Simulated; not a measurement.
A series of calculations on CH₈AsBO₂

## 1. Relaxation

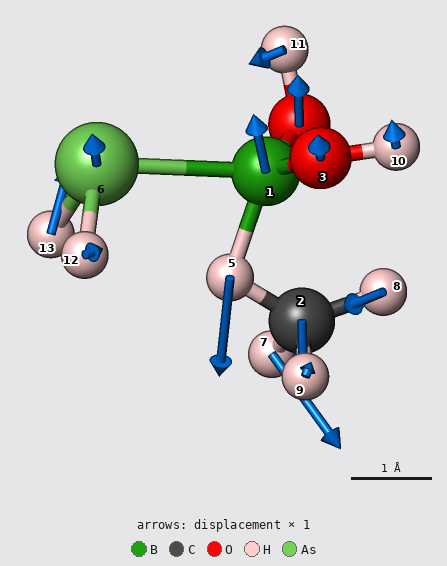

A relaxation of CH$_{8}$AsBO$_{2}$ (started from a transition state, displaced along its imaginary mode). The starting structure is drawn; blue arrows show the displacements, at their true length. The two geometries are superimposed by the best rigid fit.

A ball-and-stick model, seen face on.

Computed with an electronic-structure code, RKS PBE0-D4/def2-TZVP.

Input
```yaml
crystal:
  periodic: [false, false, false]
  atoms:
    - {symbol: B, position_ang: [-0.400621, 0.050258, -0.571773]}
    - {symbol: C, position_ang: [0.142929, -0.790754, 1.150541]}
    - {symbol: O, position_ang: [-0.071972, -0.930564, -1.507273]}
    - {symbol: O, position_ang: [-1.730414, 0.332708, -0.185247]}
    - {symbol: H, position_ang: [0.460436, 0.066795, 0.558632]}
    - {symbol: As, position_ang: [0.870443, 1.762175, -0.911227]}
    - {symbol: H, position_ang: [-0.019958, -0.265576, 2.085322]}
    - {symbol: H, position_ang: [-0.706366, -1.476477, 1.016390]}
    - {symbol: H, position_ang: [1.054676, -1.367555, 1.110796]}
    - {symbol: H, position_ang: [-0.677827, -1.673591, -1.559287]}
    - {symbol: H, position_ang: [-2.136431, 0.784135, -0.928586]}
    - {symbol: H, position_ang: [2.259119, 1.133740, -0.753719]}
    - {symbol: H, position_ang: [0.955984, 2.374806, 0.495331]}
basis:
  gaussian: {orbitals: def2-TZVP}
hamiltonian: {xc: pbe0, dispersion: d4}
relax: {f_tol: 0.005, max_steps: 200}
```

Launched with:
```bash
dft run in.yaml --threads 8 --pin off --events-out ev --progress --plain --max-ram 19148MiB
```

**Which element moves most?**

Hydrogen: up to 1.52 Å, against 0.88 Å for boron.

**What happened in the run?**

The largest moves after the best rigid fit, 1.52 Å, are those of H5 and H7. Largest moves by element: H 1.52 Å, B 0.88 Å, O 0.84 Å, C 0.74 Å, As 0.53 Å. Some distances before and after: B1–H5 1.421 → 3.673 Å, H5–As6 2.281 → 3.904 Å, B1–C2 1.992 → 3.568 Å, B1–As6 2.159 → 2.055 Å. Bonds break, among them: B1–H5 (1.42 → 3.67 Å). Bond angles that change, for instance: H5–C2–H8 130.5° → 109.5°, H5–C2–H7 97.5° → 109.5°, H5–C2–H9 98.9° → 109.3°. Over 46 accepted moves (52 points after the start) the energy falls by 1.815 eV. Largest force component: 1.9 eV/Å at the start, 0.0026 eV/Å at the end. The line search rejected the trial steps at points 8, 16, 24, 25, 28, 29 of the run, counted from 0.

## 2. Relaxation

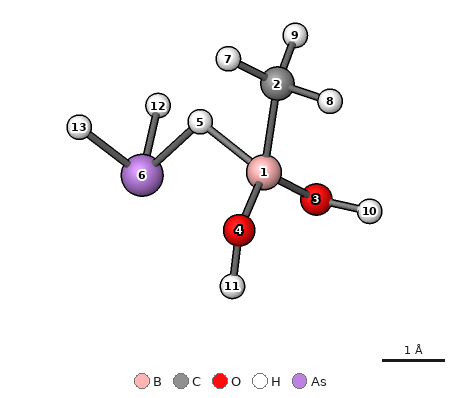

This is the input geometry for a relaxation of CH$_{8}$AsBO$_{2}$ (started from a transition state, displaced along its imaginary mode). The picture is a ball-and-stick view, seen at a tilt.

All numbers below come from RKS PBE0-D4/def2-TZVP.

Input
```yaml
crystal:
  periodic: [false, false, false]
  atoms:
    - {symbol: B, position_ang: [-0.456288, -0.243037, -0.262315]}
    - {symbol: C, position_ang: [0.019131, -0.884127, 1.092613]}
    - {symbol: O, position_ang: [-0.097735, -0.896120, -1.506052]}
    - {symbol: O, position_ang: [-1.732871, 0.379872, -0.145106]}
    - {symbol: H, position_ang: [0.623877, 0.525891, 0.208606]}
    - {symbol: As, position_ang: [0.896805, 1.704777, -0.810397]}
    - {symbol: H, position_ang: [-0.049810, -0.257686, 1.994153]}
    - {symbol: H, position_ang: [-0.776277, -1.637674, 1.122244]}
    - {symbol: H, position_ang: [1.010775, -1.362884, 1.077007]}
    - {symbol: H, position_ang: [-0.651255, -1.679855, -1.580847]}
    - {symbol: H, position_ang: [-2.094527, 0.754216, -0.955410]}
    - {symbol: H, position_ang: [2.310091, 1.164730, -0.749806]}
    - {symbol: H, position_ang: [0.998084, 2.431997, 0.515211]}
basis:
  gaussian: {orbitals: def2-TZVP}
hamiltonian: {xc: pbe0, dispersion: d4}
relax: {f_tol: 0.005, max_steps: 200}
```

Launched with:
```bash
dft run in.yaml --threads 8 --pin off --events-out ev --progress --plain --max-ram 19148MiB
```

> Predict the outcome.

After 59 accepted moves (63 points after the start) the energy has fallen by 1.763 eV. Largest force component: 1.4 eV/Å at the start, 0.004 eV/Å at the end. The line search rejected the trial steps at points 8, 30, 39, 56 of the run, counted from 0. The forces were under the threshold at step 57 (counted from 0), but the run went on from there. The largest move after the best rigid fit is that of H12, 1.92 Å. By element the largest moves are H 1.92 Å, O 1.57 Å, As 0.91 Å, B 0.76 Å, C 0.43 Å. Some distances before and after: B1–H5 1.407 → 3.383 Å, B1–As6 2.434 → 4.027 Å, B1–O3 1.450 → 1.371 Å, B1–O4 1.425 → 1.363 Å. Bonds break, among them: B1–H5 (1.41 → 3.38 Å). Among the angles between lasting bonds that change: B1–C2–H8 94.8° → 111.5°, H5–As6–H13 78.8° → 92.4°, H5–As6–H12 82.5° → 91.9°.

The structure at the end:

```xyz
13

B    -1.0160   -0.7497   -0.2890
C    -0.2407   -1.2102    0.9967
O    -1.4700   -1.6178   -1.2481
O    -1.2576    0.5762   -0.4937
H     1.9018    0.9580   -0.4102
As    1.4710    2.3955   -0.6565
H    -0.0272   -0.3762    1.6658
H    -0.8063   -1.9608    1.5579
H     0.7137   -1.6755    0.7286
H    -1.2738   -2.5359   -1.0558
H    -1.7242    0.7342   -1.3201
H     2.8306    2.9321   -0.2196
H     0.8988    2.5299    0.7439
```

The end point in the same view:

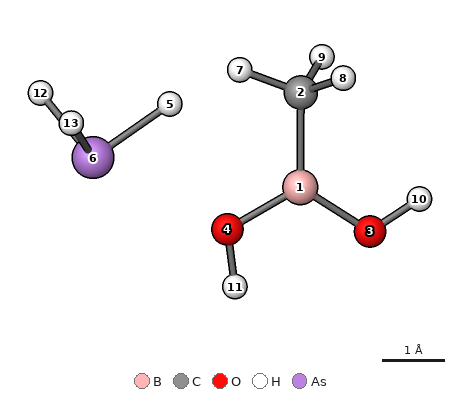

## 3. Reaction

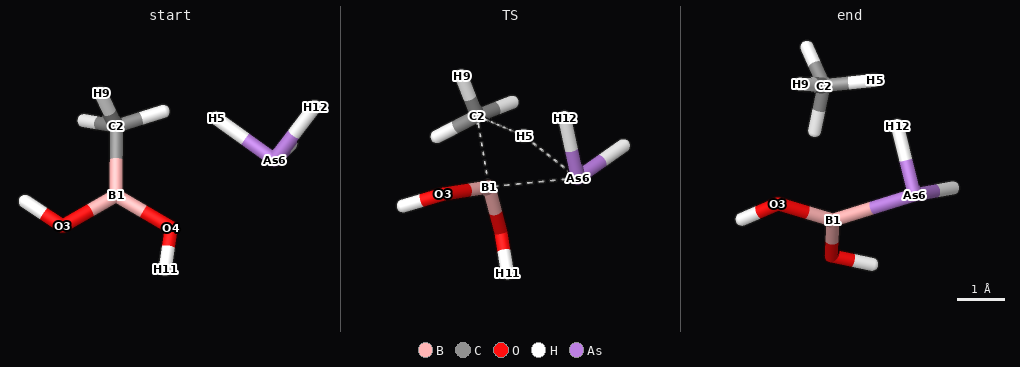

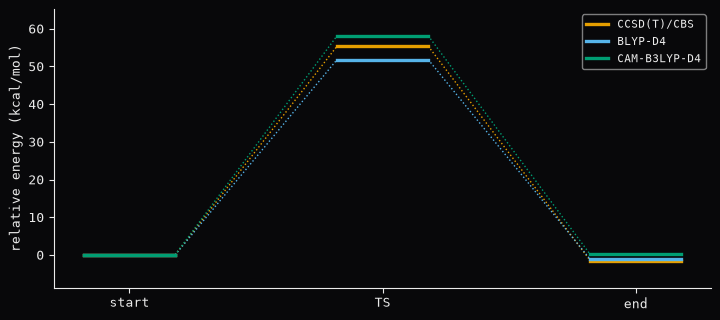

A reaction step of CH8AsBO2, with its energy diagram. The picture is a stick view, seen from a free direction. Dashed sticks mark bonds that form or break.

Stationary points at PBE0-D4/def2-TZVP, single-point energies with CCSD(T)/CBS, BLYP-D4, CAM-B3LYP-D4 (def2-TZVPP where no basis is named). The energies are electronic, without zero-point or thermal terms, and both ends are the minima reached downhill from the saddle, with any fragments still in contact. CCSD(T)/CBS stands for a frozen-core estimate: MP2 correlation extrapolated from def2-TZVPP and def2-QZVPP, CCSD(T) minus MP2 from the smaller set.

Describe the step and its energetics.

Counted by bonded pieces, the start holds AsH₃ + CH₅BO₂ and the end holds BAsH₄O₂ + CH₄. From the start over the saddle to the end, bonds form: As–B (4.03 → 2.29 → 2.06 Å), C–H (3.36 → 1.43 → 1.09 Å). Bonds break: B–C (1.57 → 1.78 → 3.57 Å), As–H (1.52 → 1.93 → 3.90 Å). The saddle has one imaginary mode, 1034i cm⁻¹. With CCSD(T)/CBS the barrier is 55.4 kcal/mol from the start and 56.9 kcal/mol from the end, and the end lies 1.5 kcal/mol below the start.

```
       level  barrier from the start (kcal/mol)  barrier from the end (kcal/mol)  the end less the start (kcal/mol)
 CCSD(T)/CBS                               55.4                             56.9                               −1.5
     BLYP-D4                               51.8                             53.0                               −1.1
CAM-B3LYP-D4                               58.2                             58.0                                0.1
```

Against CCSD(T)/CBS, CAM-B3LYP-D4 comes closest on the barrier from the start (+2.8 kcal/mol) and BLYP-D4 misses most (−3.6 kcal/mol).

Limits of the set-up: the start holds two separate molecules, 3.1 Å apart at their closest, whose relative position is a soft coordinate.

Wall times with 13 atoms in the input, where recorded: BLYP-D4/def2-TZVPP (3 runs), 1.6 to 1.7 s each; CAM-B3LYP-D4/def2-TZVPP (3 runs), 2.4 to 2.7 s each; PBE0-D4/def2-TZVP (2 runs), 2.2 to 2.5 min each; PBE0-D4/def2-TZVP vibrational analysis (3 runs), 2.3 to 2.5 min each. They ran on 8 threads of Arm Neoverse V1. This isn't a like-for-like benchmark. The hosts were shared, so the times are rough. The program was a development build.
